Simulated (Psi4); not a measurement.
**Single-point calculation, with input and output: AlH$_{2}$OF$_{3}$**

- system: AlH$_{2}$OF$_{3}$, SMILES [OH2+][Al-]([F])([F])[F]
- method: PBE/6-31G*, RKS (Psi4 1.11)

The geometry comes from this level: PBE0-D4/def2-TZVP.

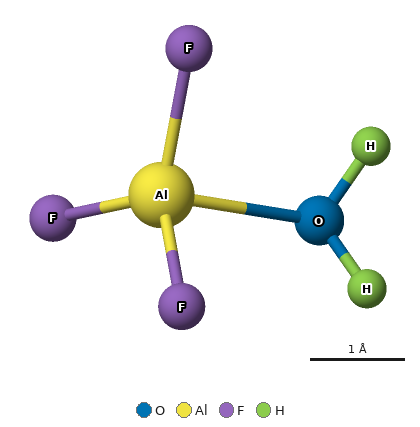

**Figure 1.** The input geometry (ball-and-stick view, seen at a tilt). Sticks mark near contacts. Bond lengths as drawn: Al–F 1.64 to 1.65 Å, Al–O 1.94 Å and H–O 0.97 Å.

Input file (calc.dat):
```
memory 1.6 GB

molecule molecule1 {
  0 1
  O     -0.871000     0.586100     0.358000
  Al     0.496000    -0.551000    -0.409900
  F      0.962500    -1.255200     1.013300
  F     -0.290400    -1.501300    -1.496900
  F      1.430100     0.675100    -1.012400
  H     -0.962400     0.456200     1.310000
  H     -0.703600     1.522000     0.192000
  symmetry c1
}

set basis 6-31G*
set reference rks
set scf_type df
set scf_initial_accelerator none

e = energy("pbe")
```

Machine: 1 thread of Intel Xeon @ 2.50GHz (Skylake/Cascade Lake), 64 GiB of memory available, shared host.

Run as:
```bash
psi4 -i calc.dat -o calc.out -n 1
```

Log:
```
Psi4 1.11 release

   => Loading Basis Set <=

    Name: 6-31G*
    Role: ORBITAL
    Keyword: BASIS

         ---------------------------------------------------------
                                   SCF
                              RKS Reference
                        1 Threads,   1525 MiB Core
         ---------------------------------------------------------

  ==> Geometry <==

    Molecular point group: c1
    Full point group: C1

    Geometry (in Angstrom), charge = 0, multiplicity = 1:

       Center              X                  Y                   Z               Mass
    ------------   -----------------  -----------------  -----------------  -----------------
         O           -1.240758532734     1.008130976160     0.674131588218    15.994914619570
         AL           0.126241467266    -0.128969023840    -0.093768411782    26.981538530000
         F            0.592741467266    -0.833169023840     1.329431588218    18.998403162730
         F           -0.660158532734    -1.079269023840    -1.180768411782    18.998403162730
         F            1.060341467266     1.097130976160    -0.696268411782    18.998403162730
         H           -1.332158532734     0.878230976160     1.626131588218     1.007825032230
         H           -1.073358532734     1.944030976160     0.508131588218     1.007825032230

  Running in c1 symmetry.

  Rotational constants: A =      0.11911  B =      0.11561  C =      0.10558 [cm^-1]
  Rotational constants: A =   3570.90297  B =   3465.87839  C =   3165.28607 [MHz]
  Nuclear repulsion =  252.174320824782797

  Charge       = 0
  Multiplicity = 1
  Electrons    = 50
  Nalpha       = 25
  Nbeta        = 25

  ==> Algorithm <==

  SCF Algorithm Type is DF.
  DIIS enabled.
  MOM disabled.
  Fractional occupation disabled.
  Guess Type is SAD.
  Energy threshold   = 1.00e-06
  Density threshold  = 1.00e-06
  Integral threshold = 1.00e-12

  ==> Primary Basis <==

  Basis Set: 6-31G*
    Blend: 6-31G*
    Number of shells: 36
    Number of basis functions: 83
    Number of Cartesian functions: 83
    Spherical Harmonics?: false
    Max angular momentum: 2

  ==> DFT Potential <==

   => LibXC <=

    Version 7.1.2

   => Composite Functional: PBE <=

    PBE GGA Exchange-Correlation Functional

    Deriv               =              1
    GGA                 =           TRUE
    Meta                =          FALSE

    Exchange Hybrid     =          FALSE
    MP2 Hybrid          =          FALSE

   => Exchange Functionals <=

    1.0000     XC_GGA_X_PBE

   => Correlation Functionals <=

    1.0000     XC_GGA_C_PBE

   => LibXC Density Thresholds  <==

    XC_GGA_C_PBE:  1.00E-12
    XC_GGA_X_PBE:  1.00E-15

   => Molecular Quadrature <=

    Radial Scheme          =       TREUTLER
    Pruning Scheme         =           NONE
    Nuclear Scheme         =       TREUTLER

    Blocking Scheme        =         OCTREE
    BS radius alpha        =              1
    Pruning alpha          =              1
    Radial Points          =             75
    Spherical Points       =            302
    Total Points           =         152511
    Total Blocks           =           1207
    Max Points             =            256
    Max Functions          =             80
    Weights Tolerance      =       1.00E-15

   => Loading Basis Set <=

    Name: (6-31G* AUX)
    Role: JKFIT
    Keyword: DF_BASIS_SCF

  ==> Integral Setup <==

  DFHelper Memory: AOs need 0.029 GiB; user supplied 0.830 GiB.
  SCF_SUBTYPE=INCORE selected. In-core MEM_DF algorithm will be used.
  Using in-core AOs.

  ==> MemDFJK: Density-Fitted J/K Matrices <==

    J tasked:                   Yes
    K tasked:                    No
    wK tasked:                   No
    Memory [MiB]:               850
    Algorithm:                 Core
    Schwarz Cutoff:           1E-12
    Mask sparsity (%):       1.1903
    Fitting Condition:        1E-10

   => Auxiliary Basis Set <=

  Basis Set: (6-31G* AUX)
    Blend: CC-PVDZ-JKFIT
    Number of shells: 150
    Number of basis functions: 504
    Number of Cartesian functions: 504
    Spherical Harmonics?: false
    Max angular momentum: 3

  Cached 100.0% of DFT collocation blocks in 0.287 [GiB].

  Minimum eigenvalue in the overlap matrix is 5.7363762611E-03.
  Reciprocal condition number of the overlap matrix is 9.7410093181E-04.
    Using symmetric orthogonalization.

  ==> Pre-Iterations <==

  SCF Guess: Superposition of Atomic Densities via on-the-fly atomic UHF (no occupation information).

   -------------------------
    Irrep   Nso     Nmo
   -------------------------
     A         83      83
   -------------------------
    Total      83      83
   -------------------------

  ==> Iterations <==

                           Total Energy        Delta E     RMS |[F,P]|

   @DF-RKS iter SAD:  -617.27880804597339   -6.17279e+02   0.00000e+00
   @DF-RKS iter   1:  -617.79836837746382   -5.19560e-01   1.15769e-02 DIIS
   @DF-RKS iter   2:  -617.14964841537903    6.48720e-01   2.04047e-02 DIIS
   @DF-RKS iter   3:  -618.09620292525562   -9.46555e-01   1.41100e-03 DIIS
   @DF-RKS iter   4:  -618.09980440577249   -3.60148e-03   8.33127e-04 DIIS
   @DF-RKS iter   5:  -618.10138503169014   -1.58063e-03   1.36489e-04 DIIS
   @DF-RKS iter   6:  -618.10143128473044   -4.62530e-05   2.71680e-05 DIIS
   @DF-RKS iter   7:  -618.10143243606854   -1.15134e-06   1.62278e-05 DIIS
   @DF-RKS iter   8:  -618.10143300944037   -5.73372e-07   1.40248e-06 DIIS
   @DF-RKS iter   9:  -618.10143301415587   -4.71550e-09   1.26819e-07 DIIS
  Energy and wave function converged.

  ==> Post-Iterations <==

   Electrons on quadrature grid:
      Ntotal   =   49.9999683454 ; deviation = -3.165e-05

    Orbital Energies [Eh]
    ---------------------

    Doubly Occupied:

       1A    -55.394098     2A    -24.215627     3A    -24.215613
       4A    -24.210840     5A    -18.894793     6A     -3.935926
       7A     -2.541564     8A     -2.537476     9A     -2.537276
      10A     -1.047731    11A     -1.017297    12A     -1.008739
      13A     -1.004811    14A     -0.598586    15A     -0.493934
      16A     -0.398601    17A     -0.375378    18A     -0.350066
      19A     -0.344649    20A     -0.318763    21A     -0.315902
      22A     -0.314846    23A     -0.306875    24A     -0.300125
      25A     -0.289241

    Virtual:

      26A     -0.047521    27A      0.021813    28A      0.042032
      29A      0.078121    30A      0.086187    31A      0.124825
      32A      0.222213    33A      0.231929    34A      0.289055
      35A      0.293249    36A      0.476030    37A      0.503779
      38A      0.667645    39A      0.737331    40A      0.769220
      41A      0.799725    42A      0.805822    43A      0.828203
      44A      0.943472    45A      0.995823    46A      1.172643
      47A      1.176147    48A      1.177738    49A      1.190972
      50A      1.222325    51A      1.227303    52A      1.249051
      53A      1.311896    54A      1.317411    55A      1.345198
      56A      1.545991    57A      1.550766    58A      1.626950
      59A      1.639128    60A      1.665325    61A      1.752509
      62A      1.756667    63A      1.783254    64A      1.784795
      65A      1.794885    66A      1.797870    67A      1.799319
      68A      1.913176    69A      1.963824    70A      2.012103
      71A      2.015815    72A      2.093235    73A      2.242744
      74A      2.255628    75A      2.258974    76A      2.417047
      77A      2.589913    78A      2.747285    79A      2.805018
      80A      3.515887    81A      4.133949    82A      4.170631
      83A      4.303705

    Final Occupation by Irrep:
              A
    DOCC [    25 ]
    NA   [    25 ]
    NB   [    25 ]

  @DF-RKS Final Energy:  -618.10143301415587

   => Energetics <=

    Nuclear Repulsion Energy =            252.1743208247827965
    One-Electron Energy =               -1364.5508720257589630
    Two-Electron Energy =                 553.3721444144044881
    DFT Exchange-Correlation Energy =     -59.0970262275842160
    Empirical Dispersion Energy =           0.0000000000000000
    VV10 Nonlocal Energy =                  0.0000000000000000
    Total Energy =                       -618.1014330141558730

Computation Completed

Properties will be evaluated at   0.000000,   0.000000,   0.000000 [a0]

Properties computed using the SCF density matrix

 Multipole Moments:

 ------------------------------------------------------------------------------------
     Multipole            Electronic (a.u.)      Nuclear  (a.u.)        Total (a.u.)
 ------------------------------------------------------------------------------------

 L = 1.  Multiply by 2.5417464519 to convert [e a0] to [Debye]
 Dipole X            :          2.2556139           -3.3148189           -1.0592050
 Dipole Y            :         -2.1056194            3.5393603            1.4337409
 Dipole Z            :         -1.4857578            2.6075942            1.1218363
 Magnitude           :                                                    2.1061921

 ------------------------------------------------------------------------------------

	total time  =          6 seconds =       0.10 minutes

    Psi4 run time: 0:00:05.81
```

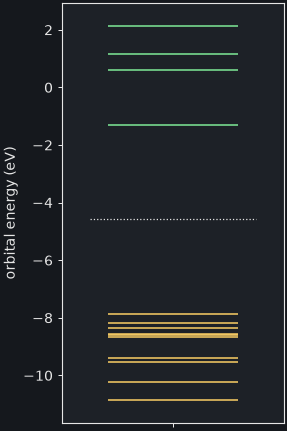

**Figure 2.** Orbital energies near the frontier; the dotted line parts filled from empty levels, and levels within 0.02 eV of each other stand side by side. Highest filled −7.87 eV, lowest empty −1.29 eV, 6.58 eV apart.

Summary:

```csv
quantity,value
outcome,converged
total energy,−618.101433 hartree
basis functions,83
HOMO,−7.87 eV
LUMO,−1.29 eV
dipole moment,5.35 D
wall time,8.1 s
peak memory,0.5 GiB
```
